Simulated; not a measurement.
## C$_{4}$H$_{8}$OSi: molecular dynamics (part 5 of 5)

The same run, continued: C$_{4}$H$_{8}$OSi; RKS PBE0-D4/STO-3G. It belongs to a series of runs on one base structure; here: dynamics from the start.

Geometry of the input (Å):
```
O  -2.2393  -1.6967  1.1436
Si -1.5813  -1.1297  -0.3323
C  -0.0284  -0.1440  -0.0687
C  0.8938  -0.0686  0.9082
C  1.7458  1.0012  0.2290
C  0.6779  0.9317  -0.9229
H  -2.4263  -0.8446  1.6658
H  -1.3033  -2.3158  -1.1092
H  -2.5137  -0.2932  -1.0653
H  1.0186  -0.5805  1.8693
H  1.8022  1.9721  0.7466
H  2.7612  0.6909  -0.0645
H  0.1092  1.8620  -1.0789
H  1.0707  0.5860  -1.8920
```

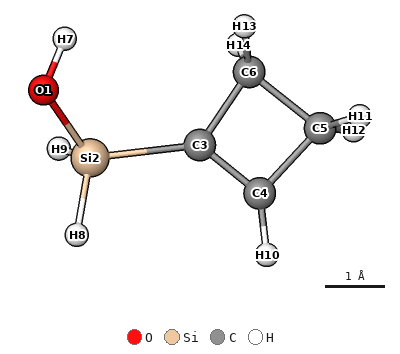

Fig. 1: The geometry at step 250 of the log (ball-and-stick view, seen on its broad side; atoms are numbered from 1 in the order of the input).

**Trajectory as extended XYZ, continued**
```
14
Properties=species:S:1:pos:R:3:forces:R:3 step=242 time_fs=242.0 energy=-14021.23344 temperature=152.7
O    -2.7582   -0.9741    0.7393    0.9145  -1.0694  -0.1412
Si   -1.3321   -1.4767   -0.1109   -0.8986  -0.3602  -0.4270
C     0.0690   -0.2850    0.0114    2.6505  -0.8987   0.4683
C     1.4262   -0.3932    0.2664   -3.2891   0.4549  -0.3385
C     1.6990    1.0841    0.1114    0.7870  -0.4683  -2.2378
C     0.1936    1.2047   -0.2440   -0.3546   0.7398  -0.0820
H    -2.8342   -0.0499    0.3837   -0.5582   1.4505  -0.2898
H    -1.0212   -2.7305    0.4997    0.3245  -0.3605   0.0566
H    -1.6006   -1.6936   -1.5539    0.0596   0.1559   0.7200
H     2.0638   -1.2003    0.5505    0.7797  -1.0224   0.2710
H     1.9829    1.5710    1.0182    0.5478   0.8873   1.0839
H     2.3928    1.3400   -0.7422   -0.5222  -0.0070   0.9908
H    -0.3599    1.8412    0.4551   -0.2839   0.2787  -0.0730
H     0.0110    1.5058   -1.2850   -0.1570   0.2194  -0.0012
14
Properties=species:S:1:pos:R:3:forces:R:3 step=250 time_fs=250.0 energy=-14021.21238 temperature=138.0
O    -2.7854   -0.9468    0.7131    1.2760  -1.7460   0.1287
Si   -1.3234   -1.4944   -0.0995   -0.3865   1.0454   0.5234
C     0.1249   -0.2837    0.0148   -3.2062  -1.1976  -0.1799
C     1.4128   -0.4119    0.2507    1.0165   1.5011   0.0606
C     1.6938    1.0828    0.1051    0.8166   0.0483  -1.8805
C     0.1821    1.2196   -0.2069   -0.5072  -0.1375  -0.7484
H    -2.9114   -0.0191    0.3825   -0.0673   1.2574  -0.5845
H    -0.8964   -2.7097    0.5513   -0.2230  -0.1406  -0.1260
H    -1.6176   -1.6781   -1.5111    0.0680  -0.1781   0.0533
H     2.0775   -1.2241    0.3862    0.9470  -1.3157   0.4287
H     2.0019    1.6401    0.9662    0.5684   0.4391   1.1691
H     2.3497    1.3514   -0.7655   -0.3701  -0.1186   0.7066
H    -0.4350    1.8388    0.4394   -0.0768   0.3533   0.5420
H    -0.0506    1.4886   -1.2471    0.1446   0.1896  -0.0933
```

**Results in brief**

| quantity | value |
| --- | --- |
| outcome | finished |
| mean temperature over the second half | 169 K |
| trajectory | 250 steps, 250 fs |
| ensemble | nve |
| temperature in the input | 300.0 K |
| time step | 1.0 fs |
| potential energy (last step) | −14021.2124 eV |
| mean-field energy (last step) | −14020.9486 eV |
| largest force (length of the vector) (last step) | 3.427 eV/Å |
| wall time | 10 min |
| peak memory | 0.21 GiB |

**Notes**

So short a trajectory is not equilibrated.

Hardware: one thread of Arm Neoverse V1. The host was shared with other jobs. The program was a development build.
